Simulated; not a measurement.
# 1T-HfO2 on Mg(0001): work function and capacitance, part 2 of 5

Aim: how a film of 1T-HfO2 changes the work function of Mg(0001), and how thick it looks to a field.

Plane-wave DFT, PBE, built-in PAW (the session's first sound run).

So far, work function, upper face (eV): step 2 (the bare metal) 3.78.

### Step 3. Film on the metal, relaxed, 7 atoms, units 1

System of this step: 1 unit of 1T-HfO2 on Mg(0001). The cell holds 7 atoms: 4 Mg, 2 O and 1 Hf. Its edges and angles: a = 3.240 Å, b = 3.240 Å, c = 31.380 Å, α = 90.0°, β = 90.0°, γ = 120.0°. Regions: metal, 4 atoms (4 Mg); film, 3 atoms (2 O and 1 Hf). Vacuum lies along c.

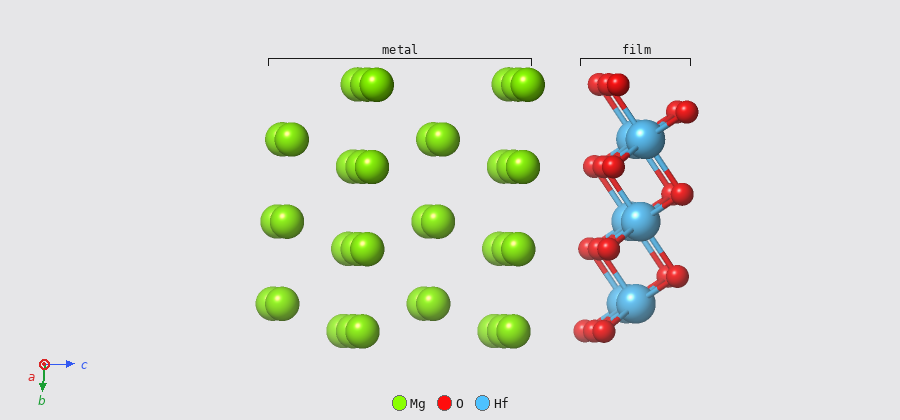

The cell of this step (magnesium green, oxygen red, hafnium blue). Bonds to atoms that aren't drawn are left out. 2×3×1 cells are drawn. Some periodic images of atoms are drawn too.

The structure is relaxed first, because levels and dipoles at a surface follow the positions of the outer atoms.

File input.yaml:

```yaml
crystal:
  lattice:
    - [3.24, 0.0, 0.0]
    - [-1.62, 2.8059223083, 0.0]
    - [0.0, 0.0, 31.3801743774]
  atoms:
    - { symbol: Mg, position: [0.33333333, 0.66666667, 0.2868052896] }
    - { symbol: Mg, position: [0.0, 0.0, 0.3692520749] }
    - { symbol: Mg, position: [0.33333333, 0.66666667, 0.4516988603] }
    - { symbol: Mg, position: [0.0, 0.0, 0.5341456456] }
    - { symbol: O, position: [0.0, 0.0, 0.6329341342] }
    - { symbol: Hf, position: [0.33333333, 0.66666667, 0.6730644223] }
    - { symbol: O, position: [0.66666666, 0.33333334, 0.7131947104] }
kpoints:
  mp_grid: { grid: [12, 12, 1] }
hamiltonian:
  xc: pbe
scf:
  occupations: { method: fermi_dirac, width: 0.1 }
  convergence: { dr2_threshold: 1.0e-09 }
efield:
  axis: 3
  dipole_correction: true
  ramp_position: 0.97
  ramp_width: 0.06
relax:
  f_tol: 0.01
  max_steps: 90
  constraints: [{ sites: [0, 1] }]
output:
  write_potential: true
  write_density: true
  volumetric_format: npy
```

Run with:

```console
dft run input.yaml --threads 4 --pin off --max-ram 6144MiB --backend cpu --events-out ev --progress --plain --runs-dir out
```

Numbers of over 12 decimals in the logs are rounded to 6 here.

Log:

```text
[...]
Crystal: 7 atoms, lattice volume = 285.283 Å³
Basis set: ecut = 420 eV, 5709 PW (Γ), exchange–correlation on 48×48×432 points (8 copies of the dense FFT grid, shifted against one another)
Bands: 47, of which v1, the nominal top of the filled ones, is band 39 counted from 1 (38 counted from 0)
Symmetry: 6 space group operations
[...]
k-points: 19 of 144 (time reversal used)
[...]
SCF iter   1: F=—  HF=-24554.622933 eV  |F-HF|=—  |Δ(HF+E_count)|=         —  Δρ=3.26e-3  dr2=1.15e0  ethr=1.77e-3  p=-0.157 e·Å  D=-9.94e-2 V/Å  ΔV_dip=3.12 eV  dr2_dipole=7.66e-1  V_vac-E_F(+/−)=6.78/3.66 eV  ⟨swp⟩=11.8  Hψ=4389  notcnv=0
[...]
SCF iter  15: F=-24554.521072 eV  HF=-24554.521072 eV  |F-HF|=1.16e-10  |Δ(HF+E_count)|=   2.19e-9  Δρ=1.66e-7  dr2=1.13e-10  ethr=1.28e-12  p=-0.098 e·Å  D=-6.22e-2 V/Å  ΔV_dip=1.95 eV  dr2_dipole=1.16e-11  V_vac-E_F(+/−)=5.71/3.76 eV  ⟨swp⟩=8.6  Hψ=5645  notcnv=0
SCF 1 converged in 15 iterations: F = -24554.521072 eV  dr2 = 1.13e-10
[...]
relax step   1: F+E_penalty+E_count = -24554.52107200 eV  Δ(F+E_penalty+E_count) = +0.000e0 eV  max|allowed force component| = 3.992e0 eV/Å  Δτ_max = 0.0000 Å  (15 SCF iters, accepted)
[...]
SCF iter  14: F=-24555.427454 eV  HF=-24555.427454 eV  |F-HF|=1.20e-10  |Δ(HF+E_count)|=   1.16e-8  Δρ=1.49e-7  dr2=2.42e-10  ethr=1.28e-12  p=-0.010 e·Å  D=-6.30e-3 V/Å  ΔV_dip=0.20 eV  dr2_dipole=5.46e-11  V_vac-E_F(+/−)=3.97/3.77 eV  ⟨swp⟩=8.4  Hψ=5389  notcnv=0
SCF 2 converged in 14 iterations: F = -24555.427454 eV  dr2 = 2.42e-10
[...]
relax step   2: F+E_penalty+E_count = -24555.42745401 eV  Δ(F+E_penalty+E_count) = -9.064e-1 eV  max|allowed force component| = 1.695e0 eV/Å  Δτ_max = 0.1949 Å  (14 SCF iters, accepted)
[...]
SCF iter  11: F=-24555.598414 eV  HF=-24555.598414 eV  |F-HF|=9.64e-10  |Δ(HF+E_count)|=   7.16e-9  Δρ=4.17e-7  dr2=6.03e-10  ethr=1.28e-12  p=0.018 e·Å  D=1.14e-2 V/Å  ΔV_dip=-0.36 eV  dr2_dipole=5.91e-11  V_vac-E_F(+/−)=3.42/3.78 eV  ⟨swp⟩=8.3  Hψ=5577  notcnv=0
SCF 3 converged in 11 iterations: F = -24555.598414 eV  dr2 = 6.03e-10
relax step   3: F+E_penalty+E_count = -24555.59841370 eV  Δ(F+E_penalty+E_count) = -1.710e-1 eV  max|allowed force component| = 2.929e-1 eV/Å  Δτ_max = 0.1411 Å  (11 SCF iters, accepted)
[... from here on, the SCF cycles and remarks between the steps are left out ...]
relax step   4: F+E_penalty+E_count = -24555.60186543 eV  Δ(F+E_penalty+E_count) = -3.452e-3 eV  max|allowed force component| = 2.796e-2 eV/Å  Δτ_max = 0.0527 Å  (10 SCF iters, accepted)
relax step   5: F+E_penalty+E_count = -24555.60217955 eV  Δ(F+E_penalty+E_count) = -3.141e-4 eV  max|allowed force component| = 2.546e-2 eV/Å  Δτ_max = 0.0310 Å  (10 SCF iters, accepted)
relax step   6: F+E_penalty+E_count = -24555.60401804 eV  Δ(F+E_penalty+E_count) = -1.838e-3 eV  max|allowed force component| = 1.571e-1 eV/Å  Δτ_max = 0.1977 Å  (12 SCF iters, accepted)
relax step   7: F+E_penalty+E_count = -24555.60811798 eV  Δ(F+E_penalty+E_count) = -4.100e-3 eV  max|allowed force component| = 2.454e-1 eV/Å  Δτ_max = 0.1943 Å  (11 SCF iters, accepted)
relax step   8: F+E_penalty+E_count = -24555.61904836 eV  Δ(F+E_penalty+E_count) = -1.093e-2 eV  max|allowed force component| = 2.455e-1 eV/Å  Δτ_max = 0.1951 Å  (11 SCF iters, accepted)
relax step   9: F+E_penalty+E_count = -24555.63775434 eV  Δ(F+E_penalty+E_count) = -1.871e-2 eV  max|allowed force component| = 2.460e-1 eV/Å  Δτ_max = 0.1950 Å  (10 SCF iters, accepted)
relax step  10: F+E_penalty+E_count = -24555.65174424 eV  Δ(F+E_penalty+E_count) = -1.399e-2 eV  max|allowed force component| = 2.388e-1 eV/Å  Δτ_max = 0.1950 Å  (11 SCF iters, accepted)
relax step  11: F+E_penalty+E_count = -24555.65707472 eV  Δ(F+E_penalty+E_count) = -5.330e-3 eV  max|allowed force component| = 5.968e-2 eV/Å  Δτ_max = 0.0794 Å  (10 SCF iters, accepted)
relax step  12: F+E_penalty+E_count = -24555.65893493 eV  Δ(F+E_penalty+E_count) = -1.860e-3 eV  max|allowed force component| = 1.931e-2 eV/Å  Δτ_max = 0.0826 Å  (9 SCF iters, accepted)
SCF iter   1: F=—  HF=-24555.659149 eV  |F-HF|=—  |Δ(HF+E_count)|=         —  Δρ=6.43e-4  dr2=1.23e-3  ethr=1.03e-5  p=0.017 e·Å  D=1.07e-2 V/Å  ΔV_dip=-0.34 eV  dr2_dipole=1.60e-5  V_vac-E_F(+/−)=3.39/3.72 eV  ⟨swp⟩=2.0  Hψ=1708  notcnv=0
[...]
SCF iter   8: F=-24555.659000 eV  HF=-24555.659000 eV  |F-HF|=2.29e-10  |Δ(HF+E_count)|=   3.31e-8  Δρ=2.57e-7  dr2=2.19e-10  ethr=1.28e-12  p=0.017 e·Å  D=1.07e-2 V/Å  ΔV_dip=-0.33 eV  dr2_dipole=3.39e-11  V_vac-E_F(+/−)=3.39/3.72 eV  ⟨swp⟩=8.1  Hψ=5282  notcnv=0
SCF 13 converged in 8 iterations: F = -24555.659000 eV  dr2 = 2.19e-10
relax step  13: F+E_penalty+E_count = -24555.65900039 eV  Δ(F+E_penalty+E_count) = -6.546e-5 eV  max|allowed force component| = 7.821e-3 eV/Å  Δτ_max = 0.0111 Å  (8 SCF iters, accepted)
NSCF: frozen V_eff on 19 k-points
[...]
SCF converged after 8 iterations
Free energy (F): -24555.659000 eV
[...]
Internal energy: -24555.551282 eV  (E = F + TS)
E sigma→0 (E₀):  -24555.605141 eV
Entropy (-TS):   -0.107718 eV (-15.388 meV/atom)
Fermi energy:    2.111701 eV
Dipole field:    D = 0.010675 V/Å  (p = 0.016831 e·Å, saw-weighted, corrected)
Work function:   Φ+ = 3.3857 eV   Φ− = 3.7206 eV
[...]
--- Forces (eV/Å), atoms counted from 1 ---
  atom   1  Mg    -0.00000000     0.00000000    -0.02954405
  atom   2  Mg     0.00000000    -0.00000000     0.02755271
  atom   3  Mg    -0.00000000     0.00000000     0.00352722
  atom   4  Mg     0.00000000    -0.00000000    -0.00780187
  atom   5  O      0.00000000    -0.00000000     0.00782126
  atom   6  Hf    -0.00000000     0.00000000     0.00341891
  atom   7  O     -0.00000000     0.00000000    -0.00497277
  max |Σ_I F_I| component: 1.41e-6 eV/Å
--- Band table (eV; the first three rows and the last of 19) ---
  k-point 0: bands = [... 35 lower, -2.8351, -2.8351, -2.0261, -0.1788, 1.6164, 2.7628, 2.7628, 3.1851, ... 4 higher]
  k-point 1: bands = [... 35 lower, -3.1029, -2.9301, -1.8999, -0.0495, 1.7547, 2.7157, 2.9221, 3.3657, ... 4 higher]
  k-point 2: bands = [... 35 lower, -3.1555, -2.8426, -1.5445, 0.3155, 2.0891, 2.6315, 3.3336, 3.7432, ... 4 higher]
  k-point 18: bands = [... 35 lower, 1.6840, 1.7282, 1.7401, 2.0959, 2.4277, 2.4437, 2.9624, 3.6196, ... 4 higher]
--- Relaxed structure (13 steps of the walk, 13 accepted, 0 SCFs on fresh bases) ---
  F+E_penalty+E_count = -24555.65900039 eV   max|allowed force component| = 7.821e-3 eV/Å
  atoms:
    - { symbol: Mg, position: [0.333333, 0.666667, 0.286805] }
[...]
- { symbol: Mg, position: [0.333333, 0.666667, 0.451272] }
[...]
- { symbol: O, position: [-2.6438751414441748e-17, -1.3216941222326955e-17, 0.603431] }
    - { symbol: Hf, position: [0.333333, 0.666667, 0.636679] }
    - { symbol: O, position: [0.666667, 0.333333, 0.667403] }
```

Run time: 62 s. Hardware: 4 threads of Arm Neoverse V2, shared host; peak memory 0.76 GiB; 4 min of CPU time.

Step by step:

```
step  energy less that of the first step (eV)  largest force component (eV/Å)
   1                                   0.0000                          3.9921
   2                                  -0.9064                          1.6953
   3                                  -1.0773                          0.2929
   4                                  -1.0808                          0.0280
   5                                  -1.0811                          0.0255
   6                                  -1.0829                          0.1571
   7                                  -1.0870                          0.2454
   8                                  -1.0980                          0.2455
   9                                  -1.1167                          0.2460
  10                                  -1.1307                          0.2388
  11                                  -1.1360                          0.0597
  12                                  -1.1379                          0.0193
  13                                  -1.1379                          0.0078
```

Forces are held to the 6 operations that the run works with; a distortion that breaks them can't arise in this run.

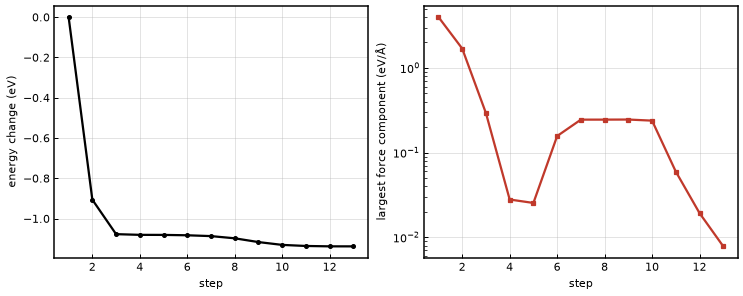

Energy and largest force along the relaxation.

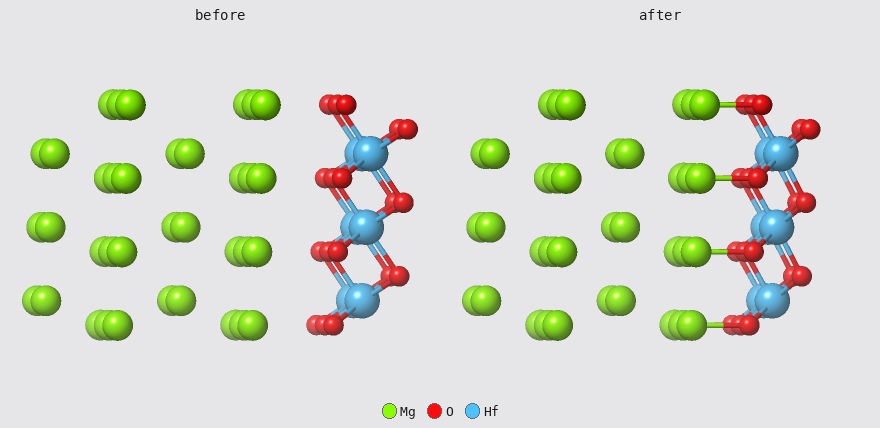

Before and after, at one scale. Bonds to atoms that aren't drawn are left out.

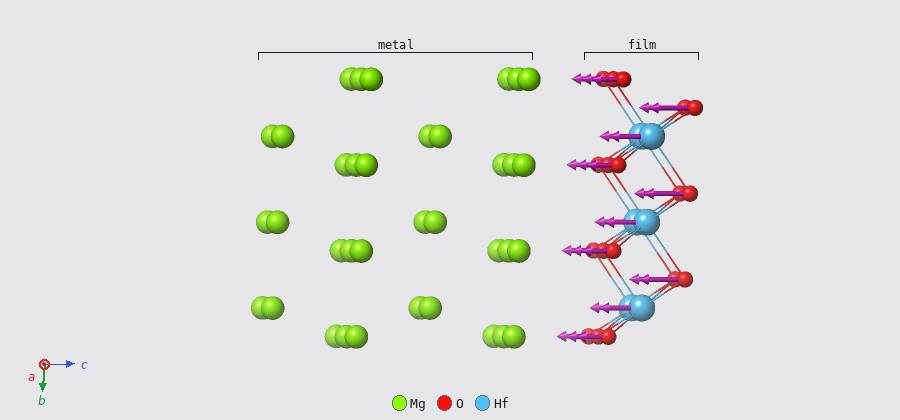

Displacements in the relaxation, scaled; the longest in the cell stands for 1.44 Å. Bonds to atoms that aren't drawn are left out. 2×3×1 cells are drawn. Some periodic images of atoms are drawn too.

The atoms that moved most (Å):

```csv
atom,dx,dy,dz,length
O7,0.000,0.000,-1.437,1.437
Hf6,0.000,0.000,-1.142,1.142
O5,0.000,0.000,-0.926,0.926
Mg4,0.000,0.000,-0.030,0.030
Mg3,0.000,0.000,-0.013,0.013
```

The relaxed structure:

```cif
data_structure
_symmetry_space_group_name_H-M 'P 1'
_symmetry_Int_Tables_number 1
_cell_length_a 3.2400
_cell_length_b 3.2400
_cell_length_c 31.3802
_cell_angle_alpha 90.000
_cell_angle_beta 90.000
_cell_angle_gamma 120.000
_cell_volume 285.28
loop_
_atom_site_label
_atom_site_type_symbol
_atom_site_fract_x
_atom_site_fract_y
_atom_site_fract_z
_atom_site_occupancy
Mg1 Mg 0.33333 0.66667 0.28681 1
Mg2 Mg 0.00000 0.00000 0.36925 1
Mg3 Mg 0.33333 0.66667 0.45127 1
Mg4 Mg 0.00000 0.00000 0.53320 1
O5 O 0.00000 0.00000 0.60343 1
Hf6 Hf 0.33333 0.66667 0.63668 1
O7 O 0.66667 0.33333 0.66740 1
```

This step gave:

- energy at zero smearing: -24555.6051 eV
- work function, upper face: 3.386 eV
- work function, lower face: 3.721 eV
- dipole along the normal: 0.01683 e·Å
- step between the vacuum levels: -0.3350 eV

Running mean over 2.587 and then 5.419 Å of the planar mean; the ramp of the sawtooth is left out. The electron's electrostatic potential energy less the Fermi level by z:

| z (Å) | electron's electrostatic potential energy less the Fermi level (eV) |
| --- | --- |
| 5.0 | 3.30 |
| 7.5 | -0.00291 |
| 10.0 | -3.36 |
| 12.5 | -3.98 |
| 15.0 | -4.07 |
| 17.5 | -6.20 |
| 20.0 | -6.34 |
| 22.5 | -1.47 |
| 25.0 | 3.26 |
| 27.5 | 3.39 |

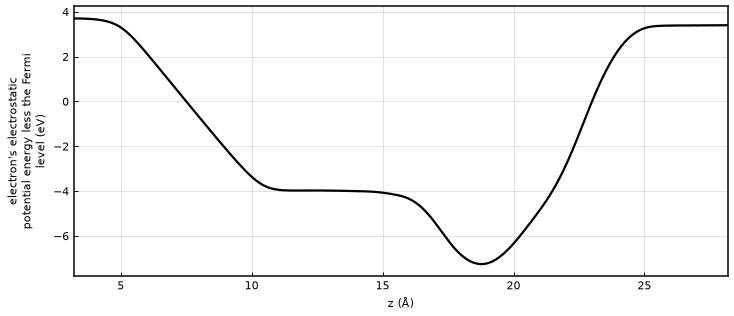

Electron's electrostatic potential energy less the Fermi level, plotted against z.

The relaxation took 13 steps and lowered the energy by 1.1 eV; the largest force on the free atoms ends at 0.0078 eV/Å.

The work function is now 3.39 eV, -0.39 eV from the bare metal.

### Step 4. Atoms held, 7 atoms, units 1, field 0.1 V/Å

A sawtooth potential applies the field, turning back in the middle of the vacuum. With the dipole correction the typed value is the field outside the slab. The induced dipole is small, so the SCF threshold is tight.

File input.yaml:

```yaml
crystal:
  lattice:
    - [3.24, 0.0, 0.0]
    - [-1.62, 2.8059223083, 0.0]
    - [0.0, 0.0, 31.3801743774]
  atoms:
    - { symbol: Mg, position: [0.3333333333, 0.6666666667, 0.2868052896] }
    - { symbol: Mg, position: [0.0, 0.0, 0.3692520749] }
    - { symbol: Mg, position: [0.3333333333, 0.6666666667, 0.451271916] }
    - { symbol: Mg, position: [0.0, 0.0, 0.5331954945] }
    - { symbol: O, position: [0.0, 0.0, 0.6034314439] }
    - { symbol: Hf, position: [0.3333333333, 0.6666666667, 0.6366794574] }
    - { symbol: O, position: [0.6666666667, 0.3333333333, 0.6674030713] }
kpoints:
  mp_grid: { grid: [12, 12, 1] }
hamiltonian:
  xc: pbe
scf:
  occupations: { method: fermi_dirac, width: 0.1 }
  convergence: { dr2_threshold: 1.0e-10 }
efield:
  axis: 3
  dipole_correction: true
  ramp_position: 0.97
  ramp_width: 0.06
  amplitude: 0.1
output:
  write_potential: true
  write_density: true
  volumetric_format: npy
```

Log:

```text
[...]
Crystal: 7 atoms, lattice volume = 285.283 Å³
Basis set: ecut = 420 eV, 5709 PW (Γ)
Bands: 47, of which v1, the nominal top of the filled ones, is band 39 counted from 1 (38 counted from 0)
Symmetry: 6 space group operations
[...]
k-points: 19 of 144 (time reversal used)
[...]
SCF iter   1: F=—  HF=-24559.669119 eV  |F-HF|=—  |Δ(HF+E_count)|=         —  Δρ=6.80e-2  dr2=1.67e1  ethr=3.10e-3  p=0.072 e·Å  D=4.57e-2 V/Å  ΔV_dip=-1.44 eV  dr2_dipole=1.67e0  V_vac-E_F(+/−)=5.61/4.16 eV  ⟨swp⟩=10.2  Hψ=4250  notcnv=0
[...]
SCF iter  15: F=-24555.664259 eV  HF=-24555.664259 eV  |F-HF|=5.46e-11  |Δ(HF+E_count)|=  5.09e-11  Δρ=6.00e-8  dr2=2.82e-11  ethr=1.00e-12  p=0.090 e·Å  D=5.69e-2 V/Å  ΔV_dip=-1.78 eV  dr2_dipole=9.17e-12  V_vac-E_F(+/−)=4.21/3.11 eV  ⟨swp⟩=3.7  Hψ=2818  notcnv=0
SCF 1 converged in 15 iterations: F = -24555.664259 eV  dr2 = 2.82e-11
[...]
SCF converged after 15 iterations
Free energy (F): -24555.664259 eV
[...]
Internal energy: -24555.557296 eV  (E = F + TS)
E sigma→0 (E₀):  -24555.610777 eV
Entropy (-TS):   -0.106963 eV (-15.280 meV/atom)
Fermi energy:    2.034354 eV
Dipole field:    D = 0.056874 V/Å  (p = 0.089666 e·Å, saw-weighted, corrected)
Work function:   not extracted (applied field tilts the vacuum); planar V_es + V_field profile in the machine report
[...]
--- Band table (eV; the first three rows and the last of 19) ---
  k-point 0: bands = [... 35 lower, -2.9057, -2.9057, -2.1037, -0.2601, 1.5329, 2.6878, 2.6878, 3.1140, ... 4 higher]
  k-point 1: bands = [... 35 lower, -3.1738, -3.0007, -1.9776, -0.1308, 1.6707, 2.6414, 2.8472, 3.2941, ... 4 higher]
  k-point 2: bands = [... 35 lower, -3.2261, -2.9167, -1.6225, 0.2341, 2.0055, 2.5570, 3.2586, 3.6714, ... 4 higher]
  k-point 18: bands = [... 35 lower, 1.6073, 1.6514, 1.6633, 2.0202, 2.3501, 2.3665, 2.8894, 3.5418, ... 4 higher]
```

Wall time 8.4 s (4 threads); peak memory 0.75 GiB; 33 s of CPU time.

Reading the cycles: dr2 is the Hartree energy of the density residual (eV), the measure of convergence; HF is the Harris–Foulkes estimate of the energy, which meets the free energy F at convergence.

This step gave:

| Property | Result |
| --- | --- |
| energy at zero smearing | -24555.6108 eV |
| dipole along the normal | 0.08967 e·Å |

The dipole is 0.0897 e·Å.

### Step 5. Atoms held, 7 atoms, units 1, field -0.1 V/Å

Edit input.yaml of step 4 so:

```diff
@@ -25,3 +25,3 @@
   ramp_width: 0.06
-  amplitude: 0.1
+  amplitude: -0.1
 output:
```

Log:

```text
[...]
Crystal: 7 atoms, lattice volume = 285.283 Å³
Basis set: ecut = 420 eV, 5709 PW (Γ)
Bands: 47, of which v1, the nominal top of the filled ones, is band 39 counted from 1 (38 counted from 0)
Symmetry: 6 space group operations
[...]
k-points: 19 of 144 (time reversal used)
[...]
SCF iter   1: F=—  HF=-24559.667793 eV  |F-HF|=—  |Δ(HF+E_count)|=         —  Δρ=6.79e-2  dr2=1.69e1  ethr=3.10e-3  p=-0.072 e·Å  D=-4.58e-2 V/Å  ΔV_dip=1.44 eV  dr2_dipole=1.80e0  V_vac-E_F(+/−)=4.13/5.42 eV  ⟨swp⟩=10.4  Hψ=4275  notcnv=0
[...]
SCF iter  15: F=-24555.660888 eV  HF=-24555.660888 eV  |F-HF|=1.09e-11  |Δ(HF+E_count)|=  3.64e-12  Δρ=6.83e-8  dr2=3.90e-11  ethr=1.00e-12  p=-0.056 e·Å  D=-3.54e-2 V/Å  ΔV_dip=1.11 eV  dr2_dipole=1.36e-11  V_vac-E_F(+/−)=2.66/4.28 eV  ⟨swp⟩=3.7  Hψ=2829  notcnv=0
SCF 1 converged in 15 iterations: F = -24555.660888 eV  dr2 = 3.90e-11
[...]
SCF converged after 15 iterations
Free energy (F): -24555.660888 eV
[...]
Internal energy: -24555.552429 eV  (E = F + TS)
E sigma→0 (E₀):  -24555.606659 eV
Entropy (-TS):   -0.108459 eV (-15.494 meV/atom)
Fermi energy:    2.187834 eV
Dipole field:    D = -0.035440 V/Å  (p = -0.055874 e·Å, saw-weighted, corrected)
Work function:   not extracted (applied field tilts the vacuum); planar V_es + V_field profile in the machine report
[...]
--- Band table (eV; the first three rows and the last of 19) ---
  k-point 0: bands = [... 35 lower, -2.7656, -2.7656, -1.9497, -0.0988, 1.6985, 2.8366, 2.8366, 3.2526, ... 4 higher]
  k-point 1: bands = [... 35 lower, -3.0330, -2.8606, -1.8234, 0.0307, 1.8373, 2.7889, 2.9959, 3.4338, ... 4 higher]
  k-point 2: bands = [... 35 lower, -3.0860, -2.7696, -1.4677, 0.3958, 2.1714, 2.7049, 3.4074, 3.8123, ... 4 higher]
  k-point 18: bands = [... 35 lower, 1.7595, 1.8038, 1.8158, 2.1703, 2.5040, 2.5197, 3.0343, 3.6927, ... 4 higher]
```

The job ended after 8.4 s (4 threads; peak memory 0.74 GiB).

Numbers from this step:

```
energy at zero smearing : -24555.6067 eV
dipole along the normal : -0.05587 e·Å
```

The dipole is -0.0559 e·Å.

(Continued in part 3 of 5.)

[Logs are printed without paths, hosts, clocks, repeated set-up lines and the standing remarks that a program may print on its own settings, such as how far it seeks lower states.]

[Hosts, paths, dates, database ids (printed as entryN), source tags and the programs' standing remarks are cut or masked in the printed files.]

[Maps of the electrostatic potential energy from the program leave out the sawtooth potential of an applied field or a dipole correction, so their vacuum need not be flat; planar profiles and work functions include it.]
